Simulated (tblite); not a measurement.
# C3H4FS (SMILES CC1(F)[CH]S1): GFN2-xTB

What is the energy difference between two shapes of C3H4FS at GFN2-xTB? 

Program for the calculation: tblite 0.8.0.

7 further runs of the same task are left out: 7 set aside as unsound or not needed.

## 1. The molecule

The species is C3H4FS (9 atoms), meant as a doublet with charge 0. As SMILES, `CC1(F)[CH]S1`. The coordinates come from a GFN2-xTB relaxation.

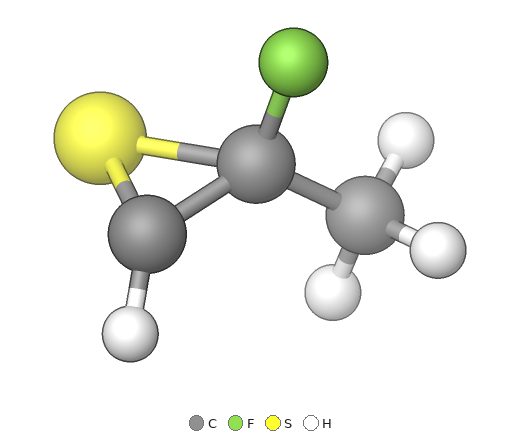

Viewed from a chosen angle; carbon grey, fluorine green, sulfur yellow, hydrogen white.

## 2. Energy and one-electron properties at GFN2-xTB

The input, job.py:

```python
# GFN2-xTB single point with population analysis
import json
import numpy as np
from tblite.interface import Calculator

symbols = ["C", "C", "F", "C", "S", "H", "H", "H", "H"]
numbers = np.array([6, 6, 9, 6, 16, 1, 1, 1, 1])
positions = np.array([  # bohr
    [-0.339357, -1.871509, -0.748917],
    [0.567579, 0.792835, -0.381290],
    [2.456644, 1.359261, -2.042397],
    [0.500551, 2.240648, 1.931376],
    [-1.780557, 3.382100, -0.085623],
    [-1.918318, -2.261171, 0.503839],
    [1.204152, -3.168277, -0.330438],
    [-0.923301, -2.157746, -2.700324],
    [0.232606, 1.683878, 3.853794],
])

tb = Calculator("GFN2-xTB", numbers, positions, charge=0, uhf=1)
tb.add("bond-orders")
tb.add("molecular-multipoles")
wfn = tb.singlepoint()

thr = 0.2
print(f"total energy: {wfn.get('energy') * 27.211386:.8f} eV")
eps = np.atleast_2d(wfn.get("orbital-energies")) * 27.211386
occ = np.atleast_2d(wfn.get("orbital-occupations"))
filled = occ.sum(axis=0) if eps.shape[0] == 1 else occ[0]
homo = np.nonzero(filled > 0.5)[0].max()
print("  MO   occupation   energy/eV")
for i in range(max(0, homo - 4), min(eps.shape[1], homo + 5)):
    print(f"{i + 1:4d} {filled[i]:10.4f} {eps[0, i]:12.4f}")
mu = wfn.get("dipole") * 2.541746
print(f"dipole: {np.linalg.norm(mu):.4f} D, components " + " ".join(f"{c:.4f}" for c in mu))
q = wfn.get("charges")
print("atom     charge    atomic energy/Eh")
for i, (s, e) in enumerate(zip(symbols, wfn.get("energies"))):
    print(f"{s:<2}{i + 1:<3} {q[i]:9.4f} {e:14.6f}")
bo = wfn.get("bond-orders")
bo = bo[..., 0] if bo.ndim == 3 else bo
print("Bond orders above {}:".format(thr))
for i in range(len(symbols)):
    for k in range(i):
        if bo[i, k] > thr:
            print(f"  {symbols[k]}{k + 1}-{symbols[i]}{i + 1}  {bo[i, k]:.3f}")
print("traceless quadrupole (xx xy yy xz yz zz, e bohr^2):", np.round(wfn.get("quadrupole"), 4))
out = {k: np.asarray(wfn.get(k)).tolist() for k in ("energy", "gradient", "charges", "dipole", "orbital-energies", "orbital-occupations", "bond-orders", "energies", "quadrupole")}
out.update(symbols=symbols, positions=(positions * 0.529177210903).tolist())
json.dump(out, open("results.json", "w"))
```

Run with:

```sh
$ python job.py
```

What it wrote:

```text
------------------------------------------------------------
  cycle        total energy    energy error   density error
------------------------------------------------------------
      1     -16.27633821299  -1.6415774E+01   1.5951590E-01
      2     -16.32874998627  -5.2411773E-02   9.5800450E-02
      3     -16.33983480732  -1.1084821E-02   4.1423911E-02
      4     -16.34292665728  -3.0918500E-03   1.2828637E-02
      5     -16.34287479194   5.1865339E-05   5.1940620E-03
      6     -16.34299655578  -1.2176384E-04   1.7752279E-03
      7     -16.34299962441  -3.0686279E-06   5.7859872E-04
      8     -16.34299983607  -2.1165788E-07   2.7671880E-04
      9     -16.34299994053  -1.0446686E-07   4.5365097E-05
     10     -16.34299994206  -1.5233574E-09   1.9478622E-05
------------------------------------------------------------

 total:                                   0.003 sec
total energy: -444.71567982 eV
  MO   occupation   energy/eV
  11     2.0000     -13.3664
  12     2.0000     -12.5676
  13     2.0000     -12.0703
  14     2.0000     -11.5690
  15     1.0000      -9.3165
  16     0.0000      -6.5328
  17     0.0000      -4.4621
  18     0.0000      -1.0015
  19     0.0000      -0.6752
dipole: 2.8582 D, components -0.9571 -2.4455 1.1280
atom     charge    atomic energy/Eh
C 1     -0.1223      -2.191837
C 2      0.2224      -2.097971
F 3     -0.2251      -4.769418
C 4     -0.0823      -2.045616
S 5     -0.0617      -3.305171
H 6      0.0609      -0.484939
H 7      0.0739      -0.478469
H 8      0.0729      -0.479439
H 9      0.0614      -0.490141
Bond orders above 0.2:
  C1-C4  0.966
traceless quadrupole (xx xy yy xz yz zz, e bohr^2): [-1.8351  0.198  -0.6038  3.6641  2.6452  2.4389]
```

Wall time 0.12 s (1 thread of Arm Neoverse V2, shared host).

Atomic charges (e):

| atom | Mulliken |
| --- | --- |
| C1 | -0.122 |
| C2 | +0.222 |
| F3 | -0.225 |
| C4 | -0.082 |
| S5 | -0.062 |
| H6 | +0.061 |
| H7 | +0.074 |
| H8 | +0.073 |
| H9 | +0.061 |

## 3. The distorted shape: energy and forces at GFN2-xTB

The input, input.xyz:

```xyz
9

C     -0.195649    -0.990697    -0.437915
C      0.325454     0.410403    -0.204558
F      1.301891     0.692436    -1.074789
C      0.251328     1.163748     0.982450
S     -0.960592     1.779143    -0.029426
H     -1.007024    -1.172695     0.301368
H      0.597685    -1.636012    -0.157964
H     -0.492917    -1.124269    -1.476248
H      0.134086     0.894253     2.053182
```

The input, calc.py:

```python
import json
import numpy as np
from ase.io import read
from tblite.ase import TBLite
from ase.units import kJ, mol as mol_
from ase.units import Debye

molecule = read("input.xyz")
start = molecule.get_positions()

molecule.calc = TBLite(method="GFN2-xTB", multiplicity=2, max_iterations=100)
print(f"E: {molecule.get_potential_energy() / (kJ / mol_):.6f} kJ/mol")
print(f"Dipole: {np.linalg.norm(molecule.get_dipole_moment()) / Debye:.4f} D")
print("Charges:", np.round(molecule.get_charges(), 4))
print("Forces (eV/angstrom):")
for a, F in zip(molecule, molecule.get_forces()):
    print(f"{a.symbol:<2} {F[0]:11.6f} {F[1]:11.6f} {F[2]:11.6f}")
json.dump(dict(energy=molecule.get_potential_energy(), forces=molecule.get_forces().tolist(), dipole=molecule.get_dipole_moment().tolist(), charges=molecule.get_charges().tolist(),
               symbols=molecule.get_chemical_symbols(), start=start.tolist(), final=molecule.positions.tolist()), open("results.json", "w"))
```

Run with:

```sh
$ python calc.py
```

What it wrote:

```text
------------------------------------------------------------
  cycle        total energy    energy error   density error
------------------------------------------------------------
      1     -16.26907527922  -1.6413324E+01   1.6503987E-01
      2     -16.32272742886  -5.3652150E-02   9.7601459E-02
      3     -16.33434642777  -1.1618999E-02   4.4901111E-02
      4     -16.33758633107  -3.2399033E-03   1.2367774E-02
      5     -16.33750807196   7.8259106E-05   7.0881049E-03
      6     -16.33769983180  -1.9175983E-04   1.7833070E-03
      7     -16.33770337464  -3.5428457E-06   6.1514917E-04
      8     -16.33770359963  -2.2498850E-07   2.6000174E-04
      9     -16.33770367207  -7.2434275E-08   4.2998358E-05
     10     -16.33770367280  -7.3518791E-10   1.8492842E-05
------------------------------------------------------------

 total:                                   0.003 sec
E: -42894.635091 kJ/mol
Dipole: 2.7492 D
Charges: [-0.1257  0.2269 -0.2111 -0.0791 -0.0767  0.0574  0.0766  0.0777  0.054 ]
Forces (eV/angstrom):
C    -0.804644    0.738260    0.948312
C    -0.871420   -0.761384   -0.759628
F     0.569580    0.305275   -0.498718
C     0.302987    0.172105    2.689925
S    -0.291085    0.195947   -0.527127
H     0.224296    0.070986   -0.841501
H     0.779197   -0.848910   -0.096853
H    -0.073117   -0.097895    0.244058
H     0.164206    0.225615   -1.158469
```

It took 0.54 s on 1 thread of Arm Neoverse V2, shared host.

## 4. Summary of results

Level: GFN2-xTB.

```
                                          quantity         value
                         first shape: total energy  -16.34300 Eh
                        first shape: dipole moment        2.86 D
first shape: HOMO energy (as the program lists it)      -9.32 eV
first shape: LUMO energy (as the program lists it)      -6.53 eV
             first shape: largest force on an atom    0.018 eV/Å
                     distorted shape: total energy  -16.33770 Eh
                    distorted shape: dipole moment        2.75 D
         distorted shape: largest force on an atom    2.712 eV/Å
            energy change with the atoms displaced      0.144 eV
```

**Reading.** With the atoms displaced the energy rises by 0.14 eV (3.3 kcal/mol). Mulliken charges (first shape) run from -0.23 on F3 to +0.22 on C2. Mulliken charges (distorted shape) run from -0.21 on F3 to +0.23 on C2.
